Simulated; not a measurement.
# Run report: Pt, band-structure calculation

The run: band-structure calculation of Pt (I4/mmm, 1 atom in the cell). Method and program: DFT PBE, scalar-relativistic, plane waves, PAW, no spin polarisation.

The structure was made by a generator, so it may or may not be a known phase. Figures and captions count atoms from 1; the log counts them from 0 in places.

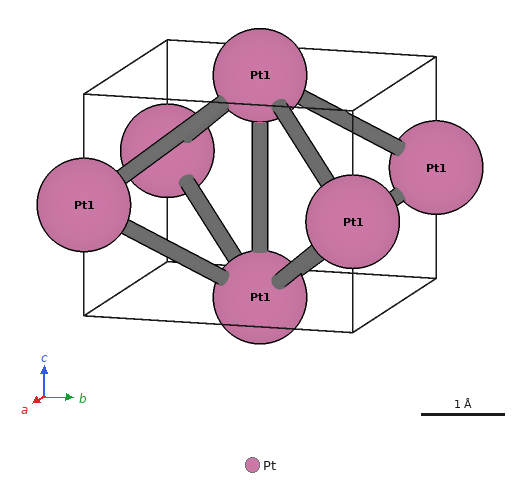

The structure (ball-and-stick view of the cell 2 times as large as that of the calculation, set on its symmetry axes, seen slightly off an axis; atoms are numbered from 1 in the order of the input). An atom can appear more than once, as a periodic image. Near neighbours in the periodic cell (some may lie outside the picture): Pt has 10 Pt at 2.74 to 2.77 Å.

**Input**
```yaml
crystal:
  lattice:
    - [-1.7003472, 1.7003472, 1.3678842]
    - [1.7003472, -1.7003472, 1.3678842]
    - [1.7003472, 1.7003472, -1.3678842]
  atoms:
    - { symbol: Pt, position: [0.5, 0.5, 0.0] }
basis:
  ecutwfc: 420
kpoints:
  mp_grid: { grid: [26, 26, 26] }
  band_path:
    path:
      - [[0.0, 0.0, 0.0], [0.0, 0.0, 0.5], [-0.5, 0.5, 0.5], [0.0, 0.0, 0.0], [0.41179439, 0.41179439, -0.41179439]]
      - [[-0.41179439, 0.58820561, 0.41179439], [-0.5, 0.5, 0.5]]
      - [[0.0, 0.0, 0.5], [0.25, 0.25, 0.25], [0.0, 0.5, 0.0], [0.0, 0.0, 0.0]]
    npoints: 14
hamiltonian:
  xc: pbe
scf:
  occupations: { method: gaussian, width: 0.1 }
  n_extra_bands: 6
output:
  forces: true
  stress: true
  eigenvalues: true
  populations: true
  dos: { projected: true, de: 0.02, nscf_kmesh: { grid: [32, 32, 32] } }
  bader: true
  write_density: true
  write_potential: true
  elf: true
  volumetric_format: npy
```

Run on 1 thread of Intel Xeon (Granite Rapids), 176 GiB of memory available, shared host.

Launch command:
```bash
dft run input.yaml --threads 1 --pin off --max-ram 3072MiB --backend cpu --events-out ev --progress --plain --runs-dir out
```

**The program's output**
```
scf.n_extra_bands = 6 over 9 filled bands (N_el = 18.0): the run solves 15 bands
Engine: dft, x86_64-unknown-linux-gnu
Pseudopotentials: kind: paw
Pseudopotential: Pt, paw, valence charge 18, recommended cutoff 420 eV (normal), Pt.paw
Functional definition: PBE
  parameter kappa = 0.804
  parameter beta = 0.06672455060314922
  exchange = pbe_x(kappa = kappa, mu = beta*pi^2/3)
  correlation = pbe_c(beta = beta)
Crystal: 1 atoms, lattice volume = 15.819 Å³
Basis set: ecut = 420 eV, 325 PW (Γ), exchange–correlation on 40×40×40 points (8 copies of the dense FFT grid, shifted against one another)
Bands: 15, of which v1, the nominal top of the filled ones, is band 9 counted from 1 (8 counted from 0)
Symmetry: 16 space group operations
Space group: I4/mmm (ITA 139), of the structure as read, at distance tolerance 2.5e-5 Å
k-points: 1330 of 17576
Non-local potential: Pt, projectors of the file, l = 0: 3, l = 1: 2, l = 2: 2, l = 3: 1
PAW form: soft (Blöchl's): semilocal exchange-correlation on the pseudo side does not see the compensation charge
PAW one-centre angular grid: Pt, 590 points (default); XC on 64 Gauss nodes
Initial density: superposition of atomic densities (neutral atoms: chi_scale 0, normalization atom), corrected by the library's trained network
Initial wavefunctions: pseudopotential atomic-orbital guess
Functional: x = pbe(κ = 0.804, μ = 0.2195149727645171), c = pbe(β = 0.06672455060314922)
SCF iter   1: F=—  HF=-12523.011184 eV  |F-HF|=—  |Δ(HF+E_count)|=         —  Δρ=2.71e-3  dr2=2.20e-4  ethr=1.77e-3  ⟨swp⟩=5.0  Hψ=107130  notcnv=0  defer=95
preconditioner: auto → none  [metal: Δε(μ)=0.002 eV  Ē_g=17.695 eV  σ=0.100 eV  W_gap=0.01  n_scr=4 (ndim 8)  ℏωp=29.5 eV  f_vac=0.000  D(μ)=1.16/eV (n_scr^D=12)  sad-step TF]
SCF iter   2: F=—  HF=-12523.011429 eV  |F-HF|=—  |Δ(HF+E_count)|=   2.45e-4  Δρ=1.57e-3  dr2=7.86e-5  ethr=1.22e-6  ⟨swp⟩=2.5  Hψ=41127  notcnv=0  defer=95
SCF iter   3: F=—  HF=-12523.011626 eV  |F-HF|=—  |Δ(HF+E_count)|=   1.97e-4  Δρ=6.40e-4  dr2=6.65e-5  ethr=4.36e-7  ⟨swp⟩=2.1  Hψ=25829  notcnv=0  defer=95
SCF iter   4: F=—  HF=-12523.011607 eV  |F-HF|=—  |Δ(HF+E_count)|=   1.91e-5  Δρ=1.62e-4  dr2=3.81e-6  ethr=3.70e-7  ⟨swp⟩=2.5  Hψ=25180  notcnv=0  defer=95
SCF iter   5: F=—  HF=-12523.011606 eV  |F-HF|=—  |Δ(HF+E_count)|=   7.62e-7  Δρ=4.29e-5  dr2=1.79e-7  ethr=2.12e-8  ⟨swp⟩=2.3  Hψ=24215  notcnv=0  defer=95
SCF iter   6: F=-12523.011606 eV  HF=-12523.011606 eV  |F-HF|=4.11e-9  |Δ(HF+E_count)|=   6.42e-9  Δρ=6.71e-6  dr2=6.43e-9  ethr=5.56e-10  ⟨swp⟩=10.0  Hψ=107943  notcnv=0
SCF 1 converged in 6 iterations: F = -12523.011606 eV  dr2 = 6.43e-9
  greatest PAW one-centre occupation: 1.000 electrons in one spin orbital (limit 2), on the Pt atom at site 0 (counted from 0), in its partial waves of l = 0
NSCF: frozen V_eff on 115 k-points
NSCF: frozen V_eff on 2393 k-points
SCF converged after 6 iterations
Free energy (F): -12523.011606 eV
Harris-Foulkes:  -12523.011606 eV  (|F-HF|=4.11e-9)
Internal energy: -12523.005801 eV  (E = F + TS)
E sigma→0 (E₀):  -12523.008704 eV
Entropy (-TS):   -0.005805 eV (-5.805 meV/atom)
Fermi energy:    21.922474 eV
--- Per-component energies (eV) ---
  E_band       = -151.417163
  E_kinetic    = 637.055678
  E_local      = -1534.166665  (includes V_loc(G=0)·N_el)
  E_nonlocal   = 199.655904
  E_hartree    = 568.552575
  E_xc         = -261.649370
  E_vxc        = -302.659513  (∫ρ·V_xc dr)
  E_paw        = -9453.907448  (= ΣΔE_a)
  E_vpaw       = -288.411329  (= ΣTr[D̂ρ^β])
  E_aug_tail   = 0.000200  (compensation charges beyond the density's cutoff)
  E_ewald      = -2678.546676
  E_smearing   = -0.005805  (= −TS)
  E_closure    = 0.000000  (closes the sum)
  Σ components = -12523.011606   (vs F -12523.011606, Δ=0.00e0)
--- Forces (eV/Å), atoms counted from 1 ---
  atom   1  Pt     0.00000000    -0.00000000     0.00000000
  max |Σ_I F_I| component: 4.93e-31 eV/Å
--- Stress (GPa, compression-positive) ---
        0.012637       0.000000       0.000000
        0.000000       0.012637       0.000000
       -0.000000       0.000000       0.000868
  P = ⅓ Tr σ = 0.0087 GPa (0.087 kbar)
--- Band table (eV; the first three rows and the last of 1330) ---
  k-point 0: bands = ["-76.4422", "-30.5150", "-30.4140", "-30.4140", "12.2405", "17.2138", "18.8432", "19.2458", "19.2458", "21.5407", "37.4486", "37.4486", "42.5510", "46.6921", "46.6921"]
  k-point 1: bands = ["-76.4418", "-30.5162", "-30.4198", "-30.4136", "12.2916", "17.2277", "18.8228", "19.2335", "19.2834", "21.5215", "37.4300", "37.5018", "42.6178", "45.7961", "46.1744"]
  k-point 2: bands = ["-76.4408", "-30.5199", "-30.4368", "-30.4125", "12.4426", "17.2692", "18.7661", "19.1975", "19.3953", "21.4655", "37.3286", "37.6517", "42.8164", "44.7388", "45.2999"]
  k-point 1329: bands = ["-76.3966", "-30.7374", "-30.7374", "-30.6901", "15.3572", "15.6680", "22.1229", "22.1229", "22.6383", "27.3641", "27.3641", "33.2805", "34.3512", "38.3708", "44.0682"]
--- Löwdin populations: 1 site ---
  site symbol       q [e]
     0     Pt     17.8547
  spilling = 0.008071 (of n_electrons = 18.000000)
--- Bader charges: 1 site ---
  site symbol  charge [e]  shift [e]
     0     Pt      0.0000     0.0000
  estimated error of the sums over rays = 1.1e-6 e
```

**File bader_charges.tsv**
```
# site	symbol	x_ang	y_ang	z_ang	partial_charge_e	electrons	volume_ang3	relative_density_drop	shared_charge_e	partial_wave_shift_e
# quadrature_error_electrons = 1.1e-6
0	Pt	0.0000	0.0000	1.3679	0.00000	78.00000	15.82	-	0.00000	0.00000
```

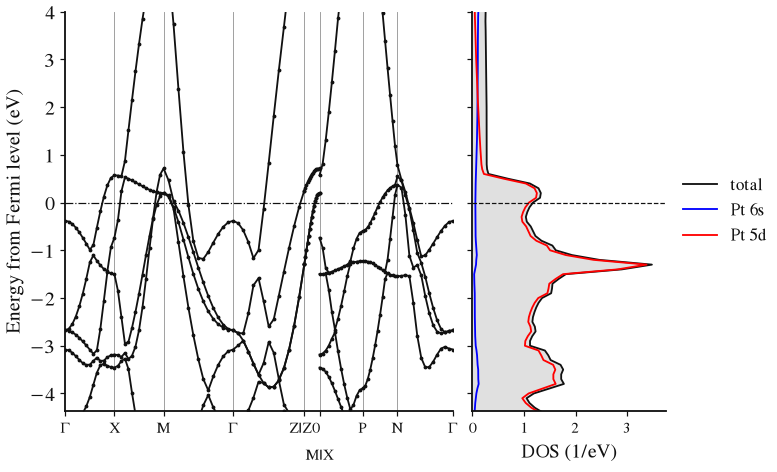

Band structure along Γ–X–M–Γ–Z|Z0–M|X–P–N–Γ and density of states (projected on Löwdin-orthogonalised atomic shells), with energies from the Fermi level. Bands cross the Fermi level: a metal at this level of theory.

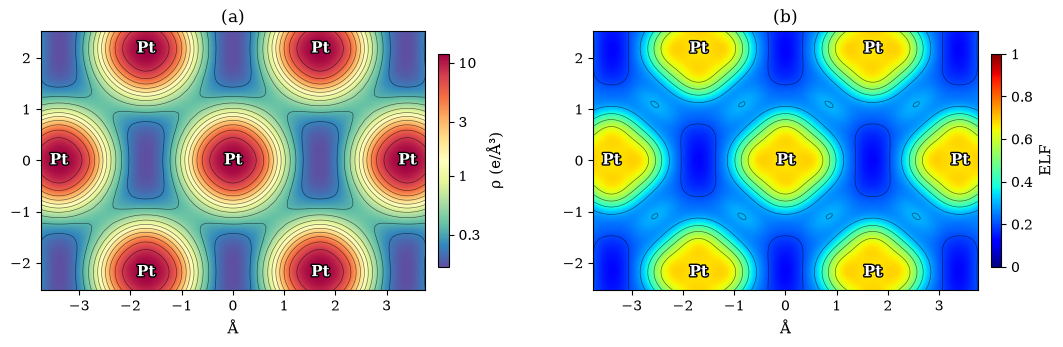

(a) valence electron density; (b) ELF on the (011̄) plane of the conventional cell. Away from the nuclei the density in this plane falls to 0.16 e/Å³ at its lowest. The strong features right at Pt lie inside the PAW spheres (semicore, d or f shells) and say nothing about bonding. The fields are those of the smooth PAW valence density.

**Results in brief**

- outcome: converged
- space group (tolerance 0.01 Å): I4/mmm (139)
- electrons treated: 18
- free energy: −12523.0116 eV
- Fermi energy: 21.922 eV
- gap on the k-point mesh: none (metallic)
- pressure: 0.01 GPa
- largest force (length of the vector): under 0.001 eV/Å
- wall time: 28 s
- peak memory: 0.67 GiB

Spin–orbit coupling is left out, which matters for Pt.
